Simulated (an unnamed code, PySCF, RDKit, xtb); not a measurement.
# Solving CH4NSe−, step by step

Task: start from the formula CH4NSe− (charge -1), draw up candidate structures, narrow them down in stages, and characterise the one that lies lowest at 298.15 K.

Plan: many cheap relaxations first (GFN2-xTB), then density-functional screening, relaxation at r2SCAN-D4/def2-SVPD, vibrations and a final energy. The numbers are computed, not measured.

4 further runs of the same task are left out: 4 set aside as unsound or not needed.

## (1) Drawing up candidates

All bonding patterns within simple valence rules are listed by program: one Lewis structure each, at most two rings and one unusual centre or charged pair. O–O, O–halogen and N–halogen bonds and N–N–N chains are not drawn. That gives 13 candidates.

```csv
label,SMILES,spin
c039,[CH-]=[SeH]N,singlet
c157,[CH2-][Se]N,singlet
c307,C=[SeH][NH-],singlet
c340,C[SeH]=[N-],singlet
c363,CN[Se-],singlet
c365,NC[Se-],singlet
c366,C[Se][NH-],singlet
c500,N[CH-][SeH],singlet
c555,[CH2-]N[SeH],singlet
c570,[CH2-][NH2+][Se-],singlet
c579,[NH-]C[SeH],singlet
c775,C[N-][SeH],singlet
c976,[NH3+][CH-][Se-],singlet
```

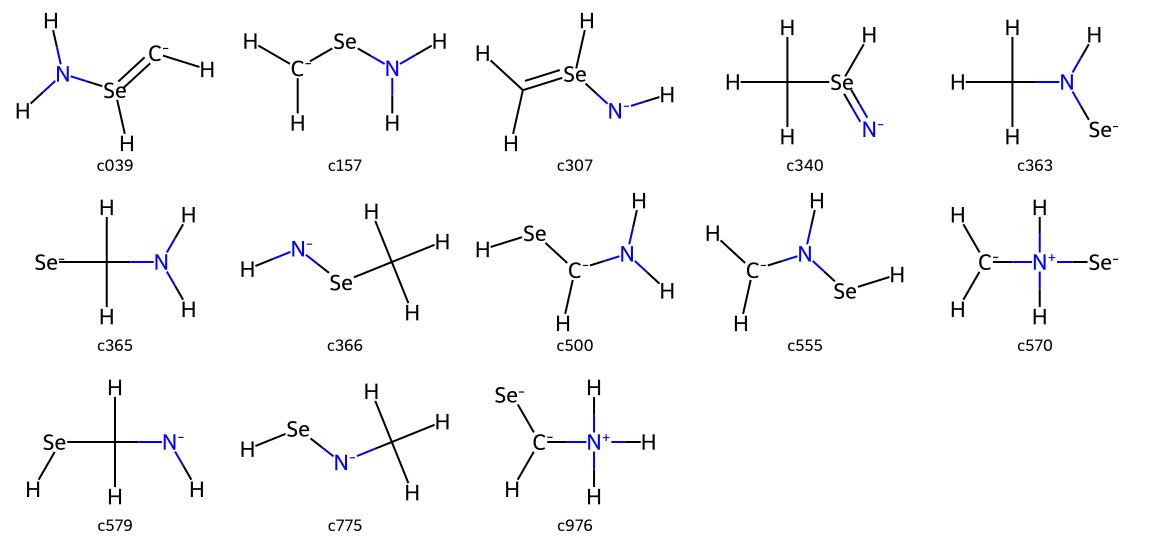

Structural formulas of the candidates.

Candidates are built by distance geometry, with a force field where one applies, in up to four conformers (letters a to d). 6 starts with atoms placed at random are added, to find patterns that the rules miss.

## (2) Cheap relaxation of all starts

All 19 starts are relaxed the same way. One of them, c570a (enumerated, embedded by distance geometry and UFF), in full:

Input file start.xyz:

```xyz
7
c570a
C     -2.711619     1.545844    -0.060008
N     -1.686449     0.578023    -0.146727
Se    -0.841093     0.663548    -1.851945
H     -3.116567     1.575242     0.932844
H     -3.497804     1.374606    -0.797017
H     -0.946846     0.737501     0.582227
H     -2.150959    -0.361319    -0.042198
```

Started as:

```
$ xtb start.xyz --gfn 2 --opt --chrg -1
```

The log of the run, cut to the lines that bear on the results:

```text
* xtb version 6.7.1
[...]
          :  # basis functions                  22          :
[...]
          :  # electrons                        20          :
[...]
          :  Hamiltonian                  GFN2-xTB          :
[...]
          :  net charge                         -1          :
          :  unpaired electrons                  0          :
[...]
   *** convergence criteria satisfied after 11 iterations ***
[...]
   *** GEOMETRY OPTIMIZATION CONVERGED AFTER 17 ITERATIONS ***
[...]
   *** convergence criteria satisfied after 3 iterations ***
[...]
         ::                     SUMMARY                     ::
         :::::::::::::::::::::::::::::::::::::::::::::::::::::
         :: total energy             -10.451393992520 Eh    ::
         :: gradient norm              0.000979116666 Eh/a0 ::
         :: HOMO-LUMO gap              0.903272264556 eV    ::
         ::.................................................::
         :: SCC energy               -10.557204756587 Eh    ::
         :: -> isotropic ES            0.147473298491 Eh    ::
         :: -> anisotropic ES         -0.006832763717 Eh    ::
         :: -> anisotropic XC          0.009809836899 Eh    ::
         :: -> dispersion             -0.002797793291 Eh    ::
         :: repulsion energy           0.105810764067 Eh    ::
         :: add. restraining           0.000000000000 Eh    ::
         :: total charge              -0.999999999668 e     ::
         :::::::::::::::::::::::::::::::::::::::::::::::::::::
[...]
        10        2.0000           -0.1932450              -5.2585 (HOMO)
        11                         -0.1600504              -4.3552 (LUMO)
[...]
     #   Z          covCN         q      C6AA      α(0)
     1   6          2.762    -0.025    28.616     8.760
     2   7          2.745    -0.089    22.970     7.118
     3  34          0.130    -1.498   267.407    28.703
     4   1          0.926     0.047     2.361     2.403
     5   1          0.926     0.048     2.342     2.393
     6   1          0.862     0.253     0.871     1.462
     7   1          0.870     0.265     0.828     1.425
[...]
     #   Z sym  total        # sym  WBO       # sym  WBO       # sym  WBO
 ---------------------------------------------------------------------------
     1   6      3.969 --     2      1.591     5      0.973     4      0.973
                             3      0.432
     2   7      3.603 --     1      1.591     6      0.887     7      0.865
                             3      0.256
     3  34      0.773 --     1      0.432     2      0.256
     4   1      0.998 --     1      0.973
     5   1      0.998 --     1      0.973
     6   1      0.936 --     2      0.887
     7   1      0.930 --     2      0.865
 ---------------------------------------------------------------------------
[...]
molecular dipole:
                 x           y           z       tot (Debye)
 q only:       -1.136      -1.195       5.041
   full:       -0.966      -1.054       4.770      12.657
molecular quadrupole (traceless):
[...]
          | TOTAL ENERGY              -10.451393992520 Eh   |
          | GRADIENT NORM               0.000979116666 Eh/α |
          | HOMO-LUMO GAP               0.903272264556 eV   |
           -------------------------------------------------
[...]
```

## (3) The minima found

17 of the 19 relaxations converged; 2 ended on a minimum already found. 15 distinct structures remain:

```csv
label,start,SMILES after,spin,energy (kcal/mol),note
c365a,drawn,NC[Se-],singlet,0.0,
c363a,drawn,CN[Se-],singlet,11.2,
c431,random and drawn,[CH2][NH].[SeH] ‡,singlet,15.2,fell apart
c579a,drawn,[CH2][NH].[SeH] ‡,singlet,15.4,fell apart
c570a,drawn,[CH2][NH2].[Se] ‡,singlet,35.8,fell apart
c775a,drawn,C[N-][SeH],singlet,45.9,
c607,random,[CH][NH2].[SeH] ‡,singlet,47.9,fell apart
c366a,drawn,C[Se][NH-],singlet,49.4,
c500a,drawn,[CH][NH2].[SeH] ‡,singlet,61.5,fell apart
c157a,drawn,[CH2-][Se]N,singlet,65.4,
c976a,drawn,[NH3][CH][Se] ‡,singlet,78.6,
c340a,drawn,C[SeH]=[N-],singlet,81.5,
c307a,drawn,[CH2][SeH][NH] ‡,singlet,83.1,
c039a,drawn,[CH-]=[SeH]N,singlet,115.8,
c258,random,[C][Se].[H].[NH3] ‡,singlet,123.5,fell apart
```

‡ marks the bonded skeleton alone, with all bonds drawn single: no Lewis structure was assigned that passes a check against the bond lengths.

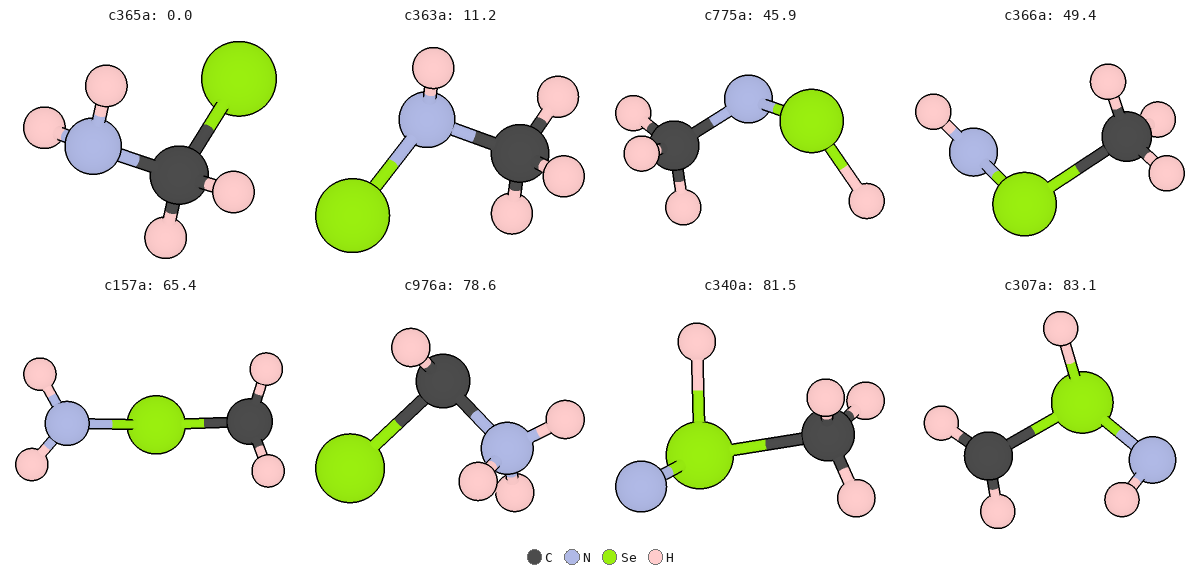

The 8 lowest minima that did not fall apart, with their GFN2-xTB energies in kcal/mol.

## (4) Screening with a density functional

A choice of the minima (the low ones first, few conformers of a pattern, up to a cap) and the lowest that fell apart get a single point at r2SCAN-D4/def2-SVPD on the tight-binding geometry, and one at HF/STO-3G for comparison. The lowest singlets are also tried as triplets at the same geometry (label ending in t). The first, c365a:

Input file input.yaml:

```yaml
crystal:
  periodic: [false, false, false]
  atoms:
    - {symbol: C, position_ang: [-1.857324, 0.471534, 0.033455]}
    - {symbol: "N", position_ang: [-3.076905, 1.135881, -0.288004]}
    - {symbol: Se, position_ang: [-0.186848, 1.346522, -0.620699]}
    - {symbol: H, position_ang: [-3.044504, 2.080947, 0.087012]}
    - {symbol: H, position_ang: [-3.141198, 1.231452, -1.298694]}
    - {symbol: H, position_ang: [-1.854998, -0.528384, -0.402511]}
    - {symbol: H, position_ang: [-1.749034, 0.400898, 1.116372]}
basis:
  gaussian: {orbitals: def2-SVPD}
total_charge: -1
hamiltonian: {xc: r2scan, dispersion: d4}
scf: {lower_state_search: "off"}
```

Started as:

```
$ dft run input.yaml --threads 2 --pin off --max-ram 4350MiB --events-out events.jsonl --progress --plain --runs-dir runs
```

The log of the run, cut to the lines that bear on the results:

```text
Warning: RAYON_NUM_THREADS=2 ignored (pool sized by the plan → 2); use --threads N
Functional definition: r2SCAN
  name "r2SCAN"
[...]
1051 factors; their error is unknown
[...]
mean field -67931.49310441 eV, -2496.4363259672 hartree, gradient 5.2e-6 eV, S^2 0.000000; 0 other end points of the search recorded, 0 dependent functions left out
reference -67931.49311972 eV, -2496.4363265299 hartree; 26, 26 occupied and 87, 87 virtual orbitals, 1051 factors
Total energy: -67931.52309736 eV, -2496.4374281878 hartree
Checks for a lower state left out: stability, starts, cluster_reference, orbital_swaps, neighbouring_geometries, increment
```

Wall time 1.9 s (2 threads of Arm Neoverse V1, shared host).

Relative energies in kcal/mol, each column from its lowest structure that stays in one piece:

```csv
label,SMILES,spin,GFN2-xTB,HF/STO-3G,r2SCAN-D4/def2-SVPD
c365a,NC[Se-],singlet,0.0,0.0,0.0
c431,[CH2][NH].[SeH] ‡,singlet,15.2,38.8,14.5
c363a,CN[Se-],singlet,11.2,3.3,15.6
c366a,C[Se][NH-],singlet,49.4,61.3,46.5
c775a,C[N-][SeH],singlet,45.9,66.5,50.0
c363at,CN[Se-],triplet,–,–,68.2
c365at,NC[Se-],triplet,–,–,73.9
c366at,C[Se][NH-],triplet,–,–,112.6
```

‡ marks the bonded skeleton alone, with all bonds drawn single: no Lewis structure was assigned that passes a check against the bond lengths.

## (5) Refinement at r2SCAN-D4/def2-SVPD

3 candidates are relaxed at r2SCAN-D4/def2-SVPD (chosen among the lowest in one piece). The first, c365a:

Input file input.yaml:

```yaml
crystal:
  periodic: [false, false, false]
  atoms:
    - {symbol: C, position_ang: [-1.857324, 0.471534, 0.033455]}
    - {symbol: N, position_ang: [-3.076905, 1.135881, -0.288004]}
    - {symbol: Se, position_ang: [-0.186848, 1.346522, -0.620699]}
    - {symbol: H, position_ang: [-3.044504, 2.080947, 0.087012]}
    - {symbol: H, position_ang: [-3.141198, 1.231452, -1.298694]}
    - {symbol: H, position_ang: [-1.854998, -0.528384, -0.402511]}
    - {symbol: H, position_ang: [-1.749034, 0.400898, 1.116372]}
basis:
  gaussian:
    orbitals: def2-SVPD
total_charge: -1
hamiltonian:
  xc: {name: r2SCAN}
  dispersion: d4
scf:
  lower_state_search: off
relax:
  f_tol: 0.003
```

Started as:

```
$ dft run input.yaml --threads 2 --pin off --max-ram 4350MiB --events-out events.jsonl --progress --plain --runs-dir runs
```

The log of the run, cut to the lines that bear on the results:

```text
Warning: RAYON_NUM_THREADS=2 ignored (pool sized by the plan → 2); use --threads N
[...]
[... 2 set-up lines as earlier in the session ...]
[...]
1051 factors; their error is unknown
[...]
mean field -67931.49310376 eV, -2496.4363259435 hartree, gradient 4.1e-6 eV, S^2 0.000000; 0 other end points of the search recorded, 0 dependent functions left out
[...]
reference -67931.49311908 eV, -2496.4363265063 hartree; 26, 26 occupied and 87, 87 virtual orbitals, 1051 factors
relax step   1: F+E_penalty+E_count = -67931.52308140 eV  Δ(F+E_penalty+E_count) = +0.000e0 eV  max|allowed force component| = 1.058e0 eV/Å  Δτ_max = 0.0000 Å  (16 SCF iters, accepted)
[...]
relax step   5: F+E_penalty+E_count = -67931.56950700 eV  Δ(F+E_penalty+E_count) = -2.032e-3 eV  max|allowed force component| = 2.422e-2 eV/Å  Δτ_max = 0.0136 Å  (22 SCF iters, accepted)
[...]
relax step   6: F+E_penalty+E_count = -67931.56954680 eV  Δ(F+E_penalty+E_count) = -3.981e-5 eV  max|allowed force component| = 1.866e-3 eV/Å  Δτ_max = 0.0012 Å  (23 SCF iters, accepted)
Total energy: -67931.56956215 eV, -2496.4391357374 hartree
Atom 0 at    -1.833210     0.467168     0.034015 Å, force     0.001394    -0.001146     0.000581 eV/Å
Atom 1 at    -3.105300     1.126140    -0.280300 Å, force    -0.001866     0.001464    -0.000769 eV/Å
Atom 2 at    -0.203831     1.383413    -0.641568 Å, force    -0.000138    -0.000124     0.000078 eV/Å
Atom 3 at    -3.020759     2.085481     0.062974 Å, force     0.000287     0.000348     0.001504 eV/Å
Atom 4 at    -3.116078     1.253927    -1.294635 Å, force     0.000120    -0.001195    -0.000974 eV/Å
Atom 5 at    -1.868884    -0.551595    -0.382632 Å, force     0.000166     0.000670     0.000375 eV/Å
Atom 6 at    -1.762750     0.374316     1.129077 Å, force     0.000036    -0.000017    -0.000795 eV/Å
Dipole moment:    -0.418590    -0.071829     0.073376 e Å
Checks for a lower state left out: stability, starts, cluster_reference, orbital_swaps, neighbouring_geometries, increment
```

Run time: 14 s. Hardware: 2 threads of Arm Neoverse V1, shared host.

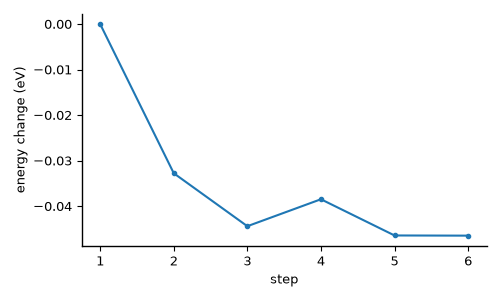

Energy along the run, all evaluated steps.

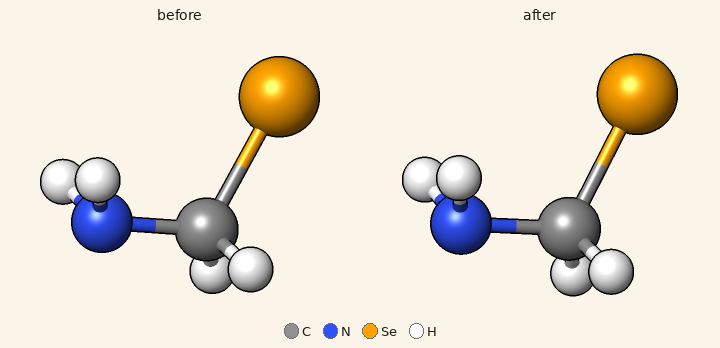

Before and after, at one scale.

After the run. Bond lengths: C1–N2 1.467 Å, C1–Se3 1.988 Å, N2–H4 1.022 Å, N2–H5 1.022 Å, C1–H6 1.101 Å, C1–H7 1.101 Å. Angles: N2–C1–Se3 115.5°, C1–N2–H4 106.1°, C1–N2–H5 106.1°, N2–C1–H6 107.8°, N2–C1–H7 107.8°, Se3–C1–H6 108.9°, Se3–C1–H7 108.9°, H4–N2–H5 102.5°, H6–C1–H7 107.5°.

## (6) The relaxed candidates

```csv
label,spin,r2SCAN-D4/def2-SVPD (kcal/mol),"r2SCAN-D4/def2-SVPD, relaxed (kcal/mol)",time
c365a,singlet,0.0,0.0,14 s
c363a,singlet,15.6,16.3,16 s
c366a,singlet,46.5,45.3,24 s
```

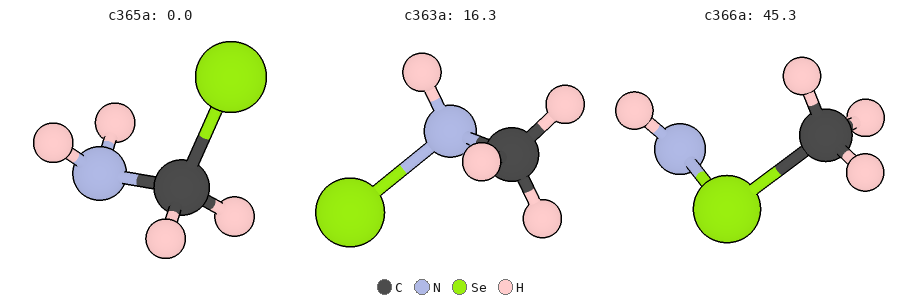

The relaxed structures, with energies at r2SCAN-D4/def2-SVPD in kcal/mol.

## (7) Vibrations and thermal terms

The lowest few in one piece go on as finalists. Harmonic vibrations at r2SCAN-D4/def2-SVPD test each finalist and give the zero-point energy and the thermal terms. The first, c365a:

Input file input.yaml:

```yaml
basis:
  gaussian:
    orbitals: def2-SVPD
crystal:
  periodic: [false, false, false]
  atoms:
    - symbol: C
      position_ang: [-1.833210, 0.467168, 0.034015]
    - symbol: "N"
      position_ang: [-3.105300, 1.126140, -0.280300]
    - symbol: Se
      position_ang: [-0.203831, 1.383413, -0.641568]
    - symbol: H
      position_ang: [-3.020759, 2.085481, 0.062974]
    - symbol: H
      position_ang: [-3.116078, 1.253927, -1.294635]
    - symbol: H
      position_ang: [-1.868884, -0.551595, -0.382632]
    - symbol: H
      position_ang: [-1.762750, 0.374316, 1.129077]
total_charge: -1
hamiltonian:
  xc: {name: r2SCAN}
  dispersion: d4
scf:
  lower_state_search: off
phonons: {}
```

Started as:

```
$ dft run input.yaml --threads 2 --pin off --max-ram 4350MiB --events-out events.jsonl --progress --plain --runs-dir runs
```

The log of the run, cut to the lines that bear on the results:

```text
Warning: RAYON_NUM_THREADS=2 ignored (pool sized by the plan → 2); use --threads N
[... 2 set-up lines as earlier in the session ...]
[...]
1051 factors; their error is unknown
[...]
mean field -67931.53955331 eV, -2496.4380329327 hartree, gradient 5.0e-6 eV, S^2 0.000000; 0 other end points of the search recorded, 0 dependent functions left out
[...]
reference -67931.53956865 eV, -2496.4380334967 hartree; 26, 26 occupied and 87, 87 virtual orbitals, 1051 factors
[...]
1051 factors; their error is unknown
mean field -67931.53946924 eV, -2496.4380298434 hartree, gradient 1.1e-6 eV, S^2 0.000000; 0 other end points of the search recorded, 0 dependent functions left out
[...]
reference -67931.53948459 eV, -2496.4380304076 hartree; 26, 26 occupied and 87, 87 virtual orbitals, 1051 factors
[...]
1051 factors; their error is unknown
[...]
Total energy: -67931.56956196 eV, -2496.4391357305 hartree
Atom 0 at    -1.833210     0.467168     0.034015 Å, force     0.001385    -0.001164     0.000601 eV/Å
Atom 1 at    -3.105300     1.126140    -0.280300 Å, force    -0.001871     0.001483    -0.000787 eV/Å
Atom 2 at    -0.203831     1.383413    -0.641568 Å, force    -0.000135    -0.000113     0.000073 eV/Å
Atom 3 at    -3.020759     2.085481     0.062974 Å, force     0.000293     0.000340     0.001510 eV/Å
Atom 4 at    -3.116078     1.253927    -1.294635 Å, force     0.000125    -0.001205    -0.000966 eV/Å
Atom 5 at    -1.868884    -0.551595    -0.382632 Å, force     0.000164     0.000674     0.000377 eV/Å
Atom 6 at    -1.762750     0.374316     1.129077 Å, force     0.000039    -0.000016    -0.000808 eV/Å
Dipole moment:    -0.418589    -0.071829     0.073375 e Å
Vibrations: 299.54 302.11 577.51 792.05 948.63 1068.16 1072.52 1225.26 1361.68 1443.98 1636.85 3014.96 3070.98 3444.24 3511.41 cm⁻¹, zero-point energy 1.473545 eV
Checks for a lower state left out: stability, starts, cluster_reference, orbital_swaps, neighbouring_geometries, increment
```

It took 89 s on 2 threads of Arm Neoverse V1, shared host.

## (8) Thermal terms of the finalists

At 298.15 K and 1 atm, ideal gas, rigid rotor and harmonic oscillator:

```csv
label,SMILES,spin,point group,lowest mode (cm⁻¹),zero-point (kcal/mol),G − E (kcal/mol)
c365a,NC[Se-],singlet,Cs,300,34.0,16.8
c363a,CN[Se-],singlet,C1,261,33.1,15.5
c366a,C[Se][NH-],singlet,C1,127,30.4,12.3
```

Chiral structures get −RT ln 2 for their mirror image.

## (9) Energies at the top level

Each finalist gets a single point at CCSD(T)/def2-SVPD + MP2/def2-TZVPPD - MP2/def2-SVPD.

c365a, CCSD(T)/def2-SVPD:

Input file input.yaml:

```yaml
crystal:
  periodic: [false, false, false]
  atoms:
    - {symbol: C, position_ang: [-1.833210, 0.467168, 0.034015]}
    - {symbol: "N", position_ang: [-3.105300, 1.126140, -0.280300]}
    - {symbol: Se, position_ang: [-0.203831, 1.383413, -0.641568]}
    - {symbol: H, position_ang: [-3.020759, 2.085481, 0.062974]}
    - {symbol: H, position_ang: [-3.116078, 1.253927, -1.294635]}
    - {symbol: H, position_ang: [-1.868884, -0.551595, -0.382632]}
    - {symbol: H, position_ang: [-1.762750, 0.374316, 1.129077]}
basis:
  gaussian:
    orbitals: def2-SVPD
total_charge: -1
correlation:
  method: ccsd_t
  frozen_orbitals: {H: 0, C: 1, "N": 1, Se: 9}
```

Started as:

```
$ dft run input.yaml --threads 2 --pin off --max-ram 4350MiB --events-out events.jsonl --progress --plain --runs-dir runs
```

The log of the run, cut to the lines that bear on the results:

```text
Warning: RAYON_NUM_THREADS=2 ignored (pool sized by the plan → 2); use --threads N
Functional definition: HF
  name "HF"
[...]
1104 factors; integrals over basis functions are off by at most 1.2e-3 eV
[...]
mean field -67869.10869662 eV, -2494.1437412667 hartree, gradient 4.2e-6 eV, S^2 0.000000; 0 other end points of the search recorded, 0 dependent functions left out
11 core orbitals not correlated: weight in the atoms' cores, before any rotation towards them, 1.000 or more for the frozen orbitals, at most 0.000 for the correlated occupied ones
reference -67869.10869662 eV, -2494.1437412667 hartree; 15, 15 occupied and 87, 87 virtual orbitals, 1104 factors
second order -16.00171167 eV of doubles, -0.00000000 eV of singles
cycle   1  -16.13960902 eV  change   -1.4e-1 eV  update   9.0e-2
[...]
cycle  10  -16.61299449 eV  change    1.6e-5 eV  update   2.2e-5
perturbative correction -0.56723349 eV, -0.0208454463 hartree
Total energy: -67886.28892460 eV, -2494.7751029998 hartree
```

Run time: 12 s. Hardware: 2 threads of Arm Neoverse V1, shared host; peak memory 0.56 GiB.

## (10) c365a at MP2/def2-TZVPPD

Input file input.yaml:

```yaml
crystal:
  periodic: [false, false, false]
  atoms:
    - symbol: C
      position_ang: [-1.833210, 0.467168, 0.034015]
    - symbol: "N"
      position_ang: [-3.105300, 1.126140, -0.280300]
    - symbol: Se
      position_ang: [-0.203831, 1.383413, -0.641568]
    - symbol: H
      position_ang: [-3.020759, 2.085481, 0.062974]
    - symbol: H
      position_ang: [-3.116078, 1.253927, -1.294635]
    - symbol: H
      position_ang: [-1.868884, -0.551595, -0.382632]
    - symbol: H
      position_ang: [-1.762750, 0.374316, 1.129077]
basis:
  gaussian: {orbitals: def2-TZVPPD.json}
total_charge: -1
correlation: {method: mp2, frozen_orbitals: {H: 0, C: 1, "N": 1, Se: 9}}
```

The basis set def2-TZVPPD is read from a file made from the Basis Set Exchange's data (not shown).

Started as:

```
$ dft run input.yaml --threads 2 --pin off --max-ram 4350MiB --events-out events.jsonl --progress --plain --runs-dir runs
```

The log of the run:

```text
Warning: RAYON_NUM_THREADS=2 ignored (pool sized by the plan → 2); use --threads N
[... 2 set-up lines as earlier in the session ...]
  exchange = exact_x
  correlation = 0
1182 factors; integrals over basis functions are off by at most 1.0e-3 eV
mean field evaluation 1: about -67877.7070 eV, gradient 2.4e1 eV
mean field evaluation 2: about -67877.7891 eV, gradient 2.4e1 eV
mean field evaluation 4: about -67879.8758 eV, gradient 3.3e0 eV
mean field evaluation 8: about -67879.9269 eV, gradient 2.5e-1 eV
mean field -67879.92747941 eV, -2494.5413242008 hartree, gradient 7.4e-6 eV, S^2 0.000000; 0 other end points of the search recorded, 0 dependent functions left out
11 core orbitals not correlated: weight in the atoms' cores, before any rotation towards them, 1.000 or more for the frozen orbitals, at most 0.000 for the correlated occupied ones
reference -67879.92747941 eV, -2494.5413242008 hartree; 15, 15 occupied and 173, 173 virtual orbitals, 1182 factors
second order -18.53786215 eV of doubles, -0.00000000 eV of singles
Total energy: -67898.46534155 eV, -2495.2225780693 hartree
```

Run time: 3.6 s. Hardware: 2 threads of Arm Neoverse V1, shared host.

(Part 1 of 2 ends here.)
